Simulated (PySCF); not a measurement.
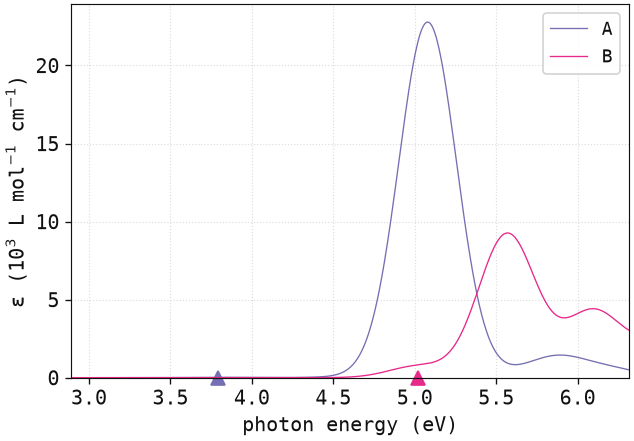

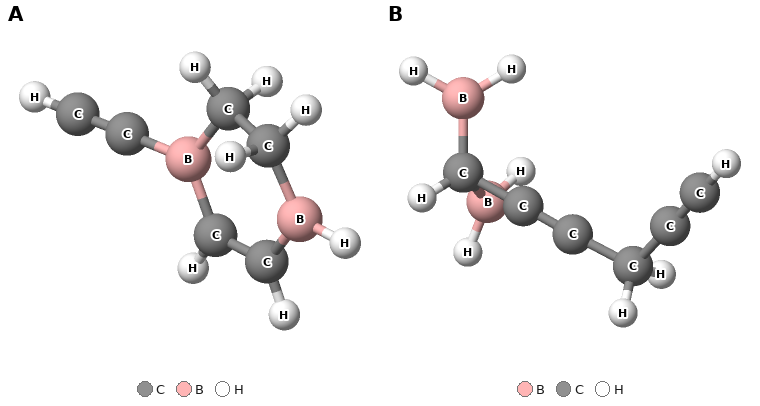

Related molecules: A is C₆H₈B₂, SMILES C#CB1C=CBCC1; B is C₆H₈B₂, SMILES BC(B)C#CCC#C. Vertical TDDFT absorption, CAM-B3LYP/def2-SVPD, PySCF, at a GFN2-xTB geometry (no frequency check); Gaussians of 1/e half-width 0.25 eV, triangles mark S1, and the range ends where the computed states of one molecule run out.

### How does the lowest singlet move?

A: 3.79 eV (f = 0.000, mainly HOMO → LUMO (91 %)); B: 5.02 eV (f = 0.011, mixed, the largest part being HOMO−1 → LUMO (36 %)). From A to B it shifts 1.23 eV to the blue; the leading orbital pair differs.

### And the brightest state of each within the range drawn?

A: S4 at 5.08 eV, f = 0.35; B: S2 at 5.57 eV, f = 0.14.

Limits of at least one run: core orbitals are frozen in the response; one conformer of a flexible molecule; the tight-binding geometry is rougher than a DFT one and adds to the error.

Cost: of two timed runs behind this (TDDFT CAM-B3LYP/def2-SVPD; inputs of 16 atoms), the shorter took 53 s of wall time and the longer 57 s, on one thread of Arm Neoverse V1. The hosts were shared with other jobs.
